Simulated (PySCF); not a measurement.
F6HNSi2 (SMILES F[Si](F)(F)N[Si](F)(F)F)

Input

```
{"job": {"kind": "nmr", "xc": "PBE0", "basis": "pcSseg-1"}, "charge": 0, "multiplicity": 1}
F      2.735882    -0.561956    -0.468308
Si     1.530772     0.142738     0.303263
F      1.723485     1.725029     0.246840
F      1.593564    -0.260498     1.844691
N      0.079646    -0.353218    -0.436477
Si    -1.544670     0.024099    -0.095107
F     -1.897510    -0.225062     1.439912
F     -2.465418    -0.902058    -1.010435
F     -1.899949     1.549033    -0.397563
H      0.205268    -1.012684    -1.202305
```

Run with:

```sh
OMP_NUM_THREADS=1 python cluster_run.py task.json out
```

Geometry: PBE0-D3(BJ)/def2-SVP.

Level of theory: PBE0/pcSseg-1, SCF density, gas phase, non-relativistic in PySCF.

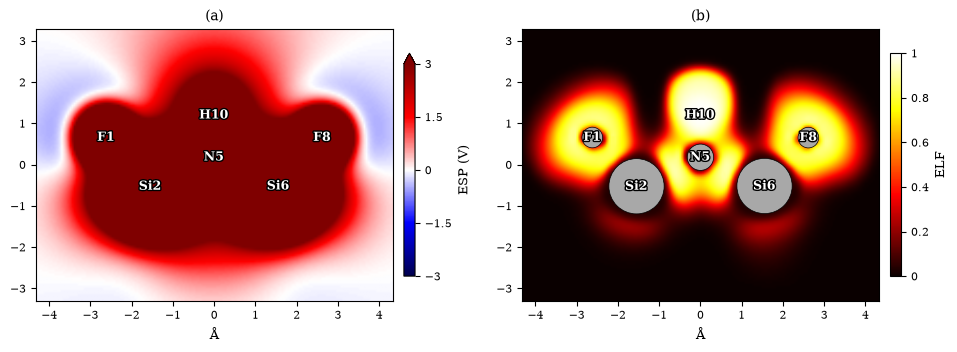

Figure 1. (a) molecular electrostatic potential; (b) ELF on the plane of atoms Si2, N5 and Si6. Grey discs cover the atomic cores in the ELF map.

### Interpret the plot.

- The plane passes through F, Si, N and H nuclei.
- Si–F (1.60 Å): the ELF peaks at about 0.85 in the valence shell of F, 0.6 Å from its nucleus, and is about 0.55 at the midpoint.
- Si–N (1.70 Å): the ELF peaks at about 0.90 between the atoms; a polar covalent bond.
- N–H (1.02 Å): the ELF climbs to about 1 towards the hydrogen, as it does in any bond to H: an ordinary covalent bond to hydrogen.
- The ELF also peaks beside F1 and F8, away from the bonds: lone-pair regions.
- In this plane, outside the dense part of the molecule, the potential is most negative (−0.5 V) near F1 and F8.

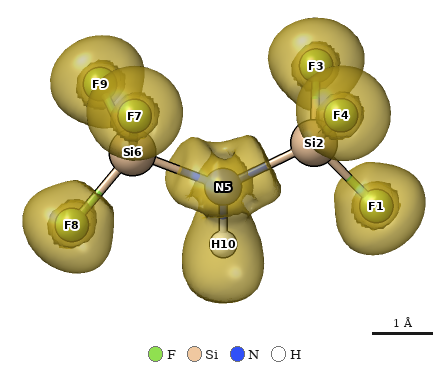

Figure 2. Isosurface of the ELF at 0.75 (yellow), seen at a tilt. Core shells and regions of very low density are left out.

### Describe the localisation domains.

At this value the surface marks out six regions wrapped around F (its lone pairs, merged into a ring or cap) and one joined region spread over several atoms (H, N), in which their bonds and any lone pairs are merged.


Si–F (1.59 Å): the ELF peaks at about 0.85 in the valence shell of F, 0.6 Å from its nucleus, and is about 0.45 at the midpoint.

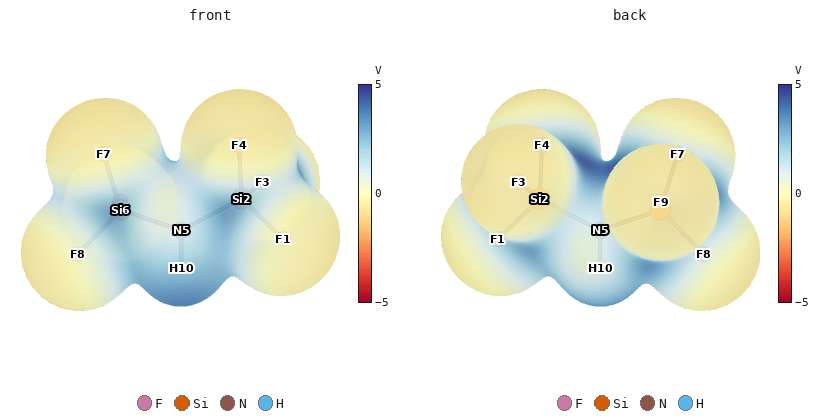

Figure 3. The molecular electrostatic potential painted on the density surface at 0.004 e/bohr³, seen from the front and from behind; red is negative and blue positive.

### Describe the electrostatic potential map.

The most negative region (about −0.6 V, or −14 kcal/mol for a unit charge) lies over F3, F4, F7 and F9, the most positive (about +4.3 V, or +99 kcal/mol for a unit charge) over Si2 and Si6.

Timing: the PBE0/pcSseg-1 NMR shielding run behind this (10 atoms in its input) took 35 s (wall time) on one thread of Intel Xeon Platinum 8259CL, with a peak memory of 0.92 GiB. The host was shared with other jobs.
